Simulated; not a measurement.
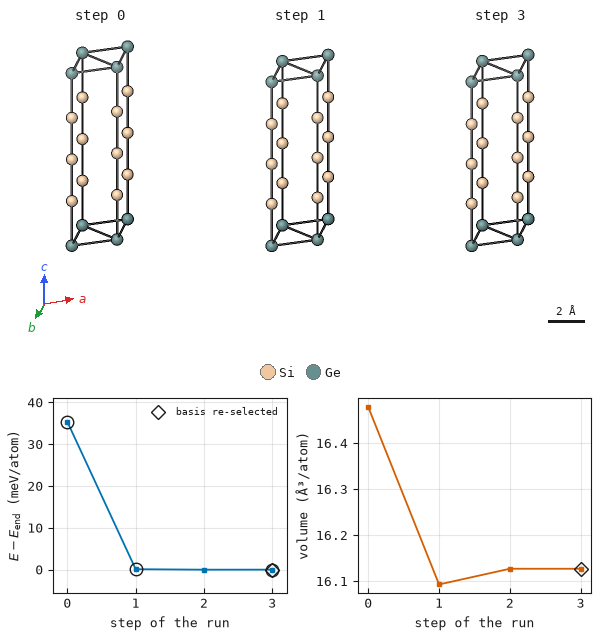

Frames of a relaxation of crystalline Si3Ge (a generated structure, set up in P6/mmm) (coarse preliminary run), marked on the history of the run. The picture is a ball-and-stick view of the cell of the calculation, seen from a free direction.

These are results of an electronic-structure code, DFT PBE, scalar-relativistic, plane waves, PAW, not measurements.

The input:
```yaml
crystal:
  lattice:
    - [2.6556879408, 0.0, 0.0]
    - [-1.3278439704, 2.2998932212, 0.0]
    - [0.0, 0.0, 10.7917087912]
  atoms:
    - { symbol: Si, position: [0.0, 0.0, 0.5] }
    - { symbol: Si, position: [0.0, 0.0, 0.7415312181] }
    - { symbol: Si, position: [0.0, 0.0, 0.2584687819] }
    - { symbol: Ge, position: [0.0, 0.0, 0.0] }
basis:
  ecutwfc: 420
kpoints:
  mp_grid: { grid: [9, 9, 2] }
hamiltonian:
  xc: pbe
scf:
  occupations: { method: gaussian, width: 0.1 }
  lower_state_search: "off"
output:
  forces: true
  stress: true
  eigenvalues: true
relax:
  adjacent_minimum: "off"
  f_tol: 0.04
  max_steps: 70
  cell: { stress_tol: 0.4 }
```

Run as
```bash
dft run input.yaml --threads 1 --pin off --max-ram 2048MiB --backend cpu --events-out ev --progress --plain --runs-dir out
```

**Describe the path.**

Over 2 accepted moves (3 points after the start) the energy falls by 35.4 meV per atom. The largest force component goes from 0.18 to 0.01 eV/Å. The pressure goes from −0.42 to 0.00 GPa. At 1 point the geometry stayed and the basis and grid were re-selected for the new cell (energy shift of less than 0.05 meV per atom at most each time). The largest moves relative to the cell, 0.007 Å, are those of Si2 and Si3. Si2 goes along +c. Ge stays in place. Cell: a = b 2.656 → 2.693 Å (+1.4 %), c 10.792 → 10.272 Å (−4.8 %). Volume −2.1 %. Among the contacts that change: Si2–Ge4 2.789 → 2.648 Å, Si1–Si2 2.607 → 2.488 Å, Ge4–Ge4 2.656 → 2.693 Å. The space group stays P6/mmm (No. 191). Cost: 9.3 s on 1 thread of Arm Neoverse V1, with other jobs on the host, peak memory 0.34 GiB. Energy changes below include the shifts from bases selected anew. From step 0 to 1: Si atoms move most (0.02 Å), volume −2.3 %, energy −35.3 meV per atom. From step 1 to 3: volume +0.2 %, energy −0.1 meV per atom.
